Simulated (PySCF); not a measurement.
**NaSn⁻ (triplet) at other levels of theory**

Starting from one script, swap the method and compare what comes out for NaSn⁻ (triplet).

Method: method and basis as typed in the scripts; program: PySCF 2.14.0.

### Step 1. The system as given

NaSn⁻ (triplet): 2 atoms, charge -1, spin multiplicity 3.

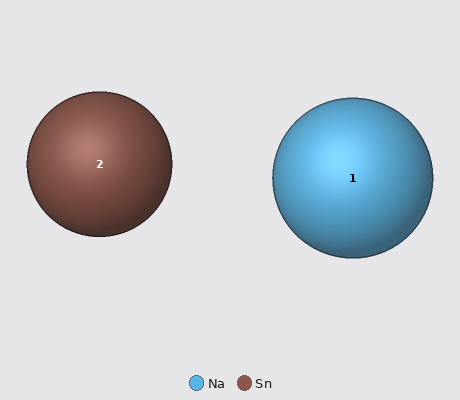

The starting geometry (sodium blue, tin brown); atoms are numbered from 1 in the order of the file.

### Step 2. The run that the others are compared with

Input file input.py:

```python
from pyscf import gto, dft, tdscf

mol = gto.M(
    atom='Na 0 0 0; Sn 0 0 2.723',
    basis='sto-3g',
    charge=-1,
    spin=2,
    verbose=3,
)
mf = dft.UKS(mol, xc='b3lyp')
mf.kernel()
td = tdscf.TDA(mf)
td.nstates = 8
td.kernel()
td.analyze()
mf.dip_moment()
print('orbital energies (hartree):', [e[max(0, n-3):n+3].round(4) for e, n in zip(mf.mo_energy, mol.nelec)])
```

The run is started by

```bash
$ OMP_NUM_THREADS=1 python input.py
```

Output:

```text
WARN: HOMO -0.482678472557388 >= LUMO -0.482678472557401

converged SCF energy = -6125.2046867838  <S^2> = 2.0200522  2S+1 = 3.0133385
Excitation energies (eV)
[1.73419349 1.73419349 2.71804942 3.46261423 3.46261423 6.21720012
 7.31253345 7.31253345]

** Excitation energies and oscillator strengths **
Excited State   1:      1.73419 eV    714.94 nm  f=0.0026
Excited State   2:      1.73419 eV    714.94 nm  f=0.0026
Excited State   3:      2.71805 eV    456.15 nm  f=0.0086
Excited State   4:      3.46261 eV    358.07 nm  f=0.0002
Excited State   5:      3.46261 eV    358.07 nm  f=0.0002
Excited State   6:      6.21720 eV    199.42 nm  f=1.3890
Excited State   7:      7.31253 eV    169.55 nm  f=0.3151
Excited State   8:      7.31253 eV    169.55 nm  f=0.3151

WARN: System has nonzero charge -1; the dipole moment is origin-dependent.
Location of origin: [0. 0. 0.]

Dipole moment(X, Y, Z, Debye):  0.00000,  0.00000, -16.83733
orbital energies (hartree): [array([0.3104, 0.321 , 0.321 , 0.4853, 0.7345, 0.7345]), array([0.0659, 0.1571, 0.3319, 0.4435, 0.4435, 0.4872])]
```

Run time: 13 s. Hardware: 1 thread of Arm Neoverse V1, shared host; peak memory 0.21 GiB.

In short: E(SCF) = -6125.204687 Eh, ⟨S²⟩ = 2.020, excitations 1.73, 1.73, 2.72, 3.46, 3.46 eV.

No relativity is included for the heavy element. The bond length is a typed value, not an optimised one. The dipole of an ion depends on the origin. The triplet is typed in the script; nothing here shows that it is the ground state.

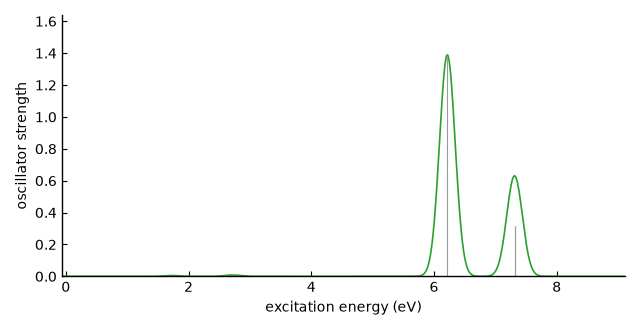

Spectrum from the printed roots. Lines are broadened to a width of 0.30 eV (Gaussian).

### Step 3. X3lyp

Variant 1 changes functional: b3lyp → x3lyp.

Edit input.py of step 2 so:

```diff
@@ -9,3 +9,3 @@
 )
-mf = dft.UKS(mol, xc='b3lyp')
+mf = dft.UKS(mol, xc='x3lyp')
 mf.kernel()
```

The run is started by

```bash
$ OMP_NUM_THREADS=1 python input.py
```

Output:

```text
WARN: HOMO -0.479351555694039 >= LUMO -0.479351555694097

converged SCF energy = -6125.02308461543  <S^2> = 2.0202962  2S+1 = 3.0135005
Excitation energies (eV)
[1.73792521 1.73792521 2.72800208 3.49719651 3.49719651 6.22995872
 7.34194545 7.34194545]

** Excitation energies and oscillator strengths **
Excited State   1:      1.73793 eV    713.40 nm  f=0.0026
Excited State   2:      1.73793 eV    713.40 nm  f=0.0026
Excited State   3:      2.72800 eV    454.49 nm  f=0.0091
Excited State   4:      3.49720 eV    354.52 nm  f=0.0002
Excited State   5:      3.49720 eV    354.52 nm  f=0.0002
Excited State   6:      6.22996 eV    199.01 nm  f=1.3899
Excited State   7:      7.34195 eV    168.87 nm  f=0.3177
Excited State   8:      7.34195 eV    168.87 nm  f=0.3177

WARN: System has nonzero charge -1; the dipole moment is origin-dependent.
Location of origin: [0. 0. 0.]

Dipole moment(X, Y, Z, Debye): -0.00000,  0.00000, -16.86047
orbital energies (hartree): [array([0.3103, 0.3206, 0.3206, 0.4895, 0.7398, 0.7398]), array([0.0605, 0.1566, 0.3323, 0.4483, 0.4483, 0.4915])]
```

Run time: 13 s. Hardware: 1 thread of Arm Neoverse V1, shared host; peak memory 0.21 GiB.

This run: E(SCF) = -6125.023085 Eh, ⟨S²⟩ = 2.020, excitations 1.74, 1.74, 2.73, 3.50, 3.50 eV.

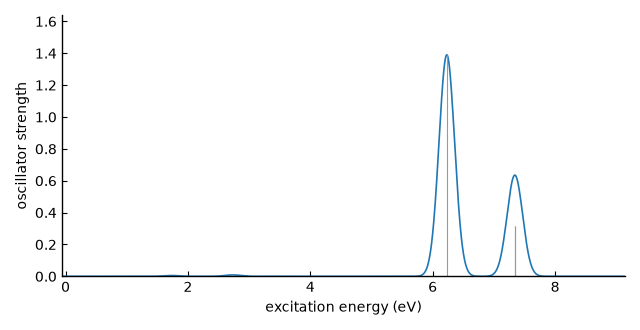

Spectrum from the printed roots. Lines are broadened to a width of 0.30 eV (Gaussian).

### Step 4. MP2 (UHF)

Variant 2 changes step after the SCF: tda → mp2; SCF type: UKS → UHF; functional: b3lyp → none (Hartree–Fock); frozen orbitals: none → 19.

Input file input.py:

```python
from pyscf import gto, scf, mp

mol = gto.M(
    atom='Na 0 0 0; Sn 0 0 2.723',
    basis='sto-3g',
    charge=-1,
    spin=2,
    verbose=3,
)
mf = scf.UHF(mol)
mf.kernel()
mp.MP2(mf, frozen=19).kernel()
mf.dip_moment()
print('orbital energies (hartree):', [e[max(0, n-3):n+3].round(4) for e, n in zip(mf.mo_energy, mol.nelec)])
```

The run is started by

```bash
$ OMP_NUM_THREADS=1 python input.py
```

Output:

```text
WARN: HOMO -0.392305965372589 >= LUMO -0.392305965372666

converged SCF energy = -6122.75686992952  <S^2> = 2.1288821  2S+1 = 3.084725
E(UMP2) = -6122.80952933935  E_corr = -0.0526594098261362
E(SCS-UMP2) = -6122.80811462653  E_corr = -0.0512446970019538

WARN: System has nonzero charge -1; the dipole moment is origin-dependent.
Location of origin: [0. 0. 0.]

Dipole moment(X, Y, Z, Debye):  0.00000,  0.00000, -18.18419
orbital energies (hartree): [array([0.2276, 0.2276, 0.2379, 0.6631, 0.9489, 0.9489]), array([-0.2485,  0.1069,  0.2972,  0.6332,  0.6332,  0.6337])]
```

Run time: 1.1 s. Hardware: 1 thread of Arm Neoverse V1, shared host.

Outcome: E(SCF) = -6122.756870 Eh, E(MP2) − E(SCF) = -0.05266 Eh, ⟨S²⟩ = 2.129.

### Step 5. Olyp

Variant 3 changes functional: b3lyp → olyp.

Edit input.py of step 2 so:

```diff
@@ -9,3 +9,3 @@
 )
-mf = dft.UKS(mol, xc='b3lyp')
+mf = dft.UKS(mol, xc='olyp')
 mf.kernel()
```

The run is started by

```bash
$ OMP_NUM_THREADS=1 python input.py
```

Output:

```text
WARN: HOMO -0.487639092330877 >= LUMO -0.48763909233091

converged SCF energy = -6127.16732781828  <S^2> = 2.0241295  2S+1 = 3.0160434
Excitation energies (eV)
[1.74378424 1.74378424 2.79471727 3.30544695 3.30544695 6.21774144
 6.91551698 6.91551698]

** Excitation energies and oscillator strengths **
Excited State   1:      1.74378 eV    711.01 nm  f=0.0023
Excited State   2:      1.74378 eV    711.01 nm  f=0.0023
Excited State   3:      2.79472 eV    443.64 nm  f=0.0140
Excited State   4:      3.30545 eV    375.09 nm  f=0.0003
Excited State   5:      3.30545 eV    375.09 nm  f=0.0003
Excited State   6:      6.21774 eV    199.40 nm  f=1.3336
Excited State   7:      6.91552 eV    179.28 nm  f=0.2965
Excited State   8:      6.91552 eV    179.28 nm  f=0.2965

WARN: System has nonzero charge -1; the dipole moment is origin-dependent.
Location of origin: [0. 0. 0.]

Dipole moment(X, Y, Z, Debye): -0.00000, -0.00000, -16.98100
orbital energies (hartree): [array([0.3417, 0.3539, 0.3539, 0.4739, 0.7177, 0.7177]), array([0.1293, 0.2035, 0.3665, 0.4314, 0.4314, 0.4791])]
```

Run time: 11 s. Hardware: 1 thread of Arm Neoverse V1, shared host.

This run: E(SCF) = -6127.167328 Eh, ⟨S²⟩ = 2.024, excitations 1.74, 1.74, 2.79, 3.31, 3.31 eV.

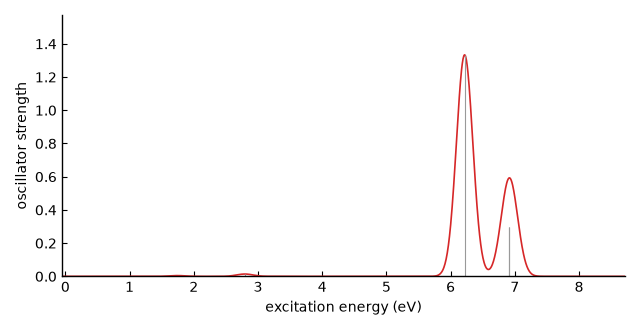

The absorption lines that the run found. Lines are broadened to a width of 0.30 eV (Gaussian).

### Step 6. SCF alone

Variant 4 changes step after the SCF: tda → none.

Edit input.py of step 2 so:

```diff
@@ -1,2 +1,2 @@
-from pyscf import gto, dft, tdscf
+from pyscf import gto, dft
 
@@ -11,6 +11,2 @@
 mf.kernel()
-td = tdscf.TDA(mf)
-td.nstates = 8
-td.kernel()
-td.analyze()
 mf.dip_moment()
```

The run is started by

```bash
$ OMP_NUM_THREADS=1 python input.py
```

Output:

```text
WARN: HOMO -0.482678472557388 >= LUMO -0.482678472557401

converged SCF energy = -6125.2046867838  <S^2> = 2.0200522  2S+1 = 3.0133385

WARN: System has nonzero charge -1; the dipole moment is origin-dependent.
Location of origin: [0. 0. 0.]

Dipole moment(X, Y, Z, Debye):  0.00000,  0.00000, -16.83733
orbital energies (hartree): [array([0.3104, 0.321 , 0.321 , 0.4853, 0.7345, 0.7345]), array([0.0659, 0.1571, 0.3319, 0.4435, 0.4435, 0.4872])]
```

It took 3.1 s on 1 thread of Arm Neoverse V1, shared host.

Result: E(SCF) = -6125.204687 Eh (no change), ⟨S²⟩ = 2.020.

### Step 7. Hse06

Variant 5 changes functional: b3lyp → hse06.

Edit input.py of step 2 so:

```diff
@@ -9,3 +9,3 @@
 )
-mf = dft.UKS(mol, xc='b3lyp')
+mf = dft.UKS(mol, xc='hse06')
 mf.kernel()
```

The run is started by

```bash
$ OMP_NUM_THREADS=1 python input.py
```

Output:

```text
WARN: HOMO -0.485985415727691 >= LUMO -0.485985415727711

converged SCF energy = -6124.77663031939  <S^2> = 2.0280279  2S+1 = 3.0186274
Excitation energies (eV)
[1.82142282 1.82142282 2.76022183 3.83225947 3.83225947 6.09027038
 7.20374083 7.20374083]

** Excitation energies and oscillator strengths **
Excited State   1:      1.82142 eV    680.70 nm  f=0.0032
Excited State   2:      1.82142 eV    680.70 nm  f=0.0032
Excited State   3:      2.76022 eV    449.18 nm  f=0.0191
Excited State   4:      3.83226 eV    323.53 nm  f=0.0004
Excited State   5:      3.83226 eV    323.53 nm  f=0.0004
Excited State   6:      6.09027 eV    203.58 nm  f=1.3006
Excited State   7:      7.20374 eV    172.11 nm  f=0.3176
Excited State   8:      7.20374 eV    172.11 nm  f=0.3176

WARN: System has nonzero charge -1; the dipole moment is origin-dependent.
Location of origin: [0. 0. 0.]

Dipole moment(X, Y, Z, Debye):  0.00000,  0.00000, -17.23576
orbital energies (hartree): [array([0.318 , 0.3254, 0.3254, 0.4857, 0.7378, 0.7378]), array([0.061 , 0.1709, 0.3436, 0.4448, 0.4448, 0.4848])]
```

Run time: 15 s. Hardware: 1 thread of Arm Neoverse V1, shared host.

This run: E(SCF) = -6124.776630 Eh, ⟨S²⟩ = 2.028, excitations 1.82, 1.82, 2.76, 3.83, 3.83 eV.

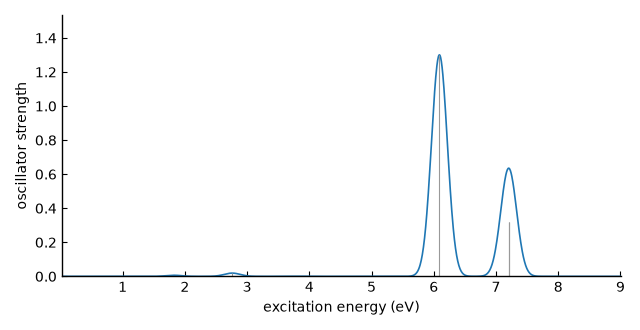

The absorption lines that the run found. Lines are broadened to a width of 0.30 eV (Gaussian).

### Step 8. Tpss

Variant 6 changes functional: b3lyp → tpss.

Edit input.py of step 2 so:

```diff
@@ -9,3 +9,3 @@
 )
-mf = dft.UKS(mol, xc='b3lyp')
+mf = dft.UKS(mol, xc='tpss')
 mf.kernel()
```

The run is started by

```bash
$ OMP_NUM_THREADS=1 python input.py
```

Output:

```text
WARN: HOMO -0.495081584212886 >= LUMO -0.49508158421291

converged SCF energy = -6124.93172509126  <S^2> = 2.0195879  2S+1 = 3.0130303
Excitation energies (eV)
[1.84273551 1.84273551 2.78813725 3.43463609 3.43463609 6.07446482
 6.95037809 6.95037809]

** Excitation energies and oscillator strengths **
Excited State   1:      1.84274 eV    672.83 nm  f=0.0026
Excited State   2:      1.84274 eV    672.83 nm  f=0.0026
Excited State   3:      2.78814 eV    444.68 nm  f=0.0112
Excited State   4:      3.43464 eV    360.98 nm  f=0.0004
Excited State   5:      3.43464 eV    360.98 nm  f=0.0004
Excited State   6:      6.07446 eV    204.11 nm  f=1.3044
Excited State   7:      6.95038 eV    178.38 nm  f=0.2429
Excited State   8:      6.95038 eV    178.38 nm  f=0.2429

WARN: System has nonzero charge -1; the dipole moment is origin-dependent.
Location of origin: [0. 0. 0.]

Dipole moment(X, Y, Z, Debye): -0.00000,  0.00000, -17.04991
orbital energies (hartree): [array([0.3344, 0.3447, 0.3447, 0.4701, 0.7137, 0.7137]), array([0.1635, 0.1936, 0.3569, 0.4279, 0.4279, 0.4739])]
```

Wall time 35 s (1 thread of Arm Neoverse V1, shared host).

Outcome: E(SCF) = -6124.931725 Eh, ⟨S²⟩ = 2.020, excitations 1.84, 1.84, 2.79, 3.43, 3.43 eV.

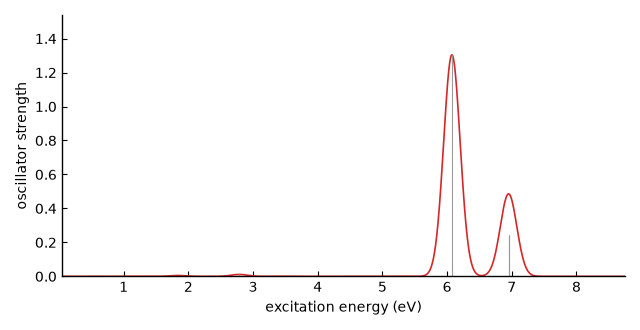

Spectrum from the printed roots. Lines are broadened to a width of 0.30 eV (Gaussian).

### Step 9. Side by side

```
      run  E(SCF) (hartree)  from base (eV)  gap, α spin (eV)                           after the SCF
     base      -6125.204687               0              4.47               lowest root found 1.73 eV
    x3lyp      -6125.023085  not comparable              4.60               lowest root found 1.74 eV
MP2 (UHF)      -6122.756870  not comparable             11.57  MP2 correlation -1.433 eV, core frozen
     olyp      -6127.167328  not comparable              3.27               lowest root found 1.74 eV
SCF alone      -6125.204687          0.0000              4.47                                     n/a
    hse06      -6124.776630  not comparable              4.36               lowest root found 1.82 eV
     tpss      -6124.931725  not comparable              3.41               lowest root found 1.84 eV
```

Wall time on 1 thread of Arm Neoverse V1, shared host, start-up included: base 13 s; x3lyp 13 s; MP2 (UHF) 1.1 s; olyp 11 s; SCF alone 3.1 s; hse06 15 s; tpss 35 s.

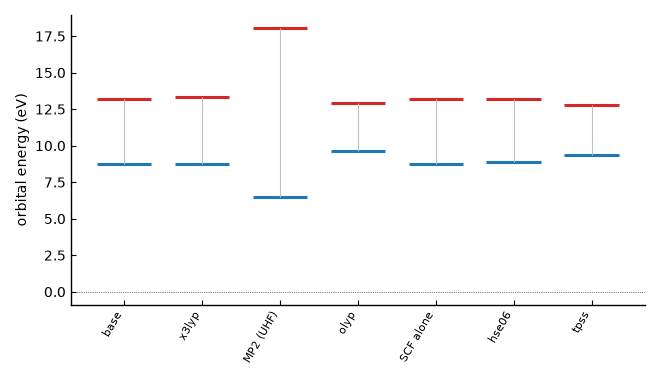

Frontier levels by run: filled blue, empty red. Open-shell runs show the α spin alone.

**Reading.** The highest filled level of this anion is positive: the basis lacks diffuse functions or the electron is not bound, so these numbers hang on the basis. The α-spin gap between the frontier levels is 3.3 eV with olyp (0 % exact exchange) and 4.6 eV with x3lyp (22 %): exact exchange opens it. A lower total energy from another functional means nothing by itself.
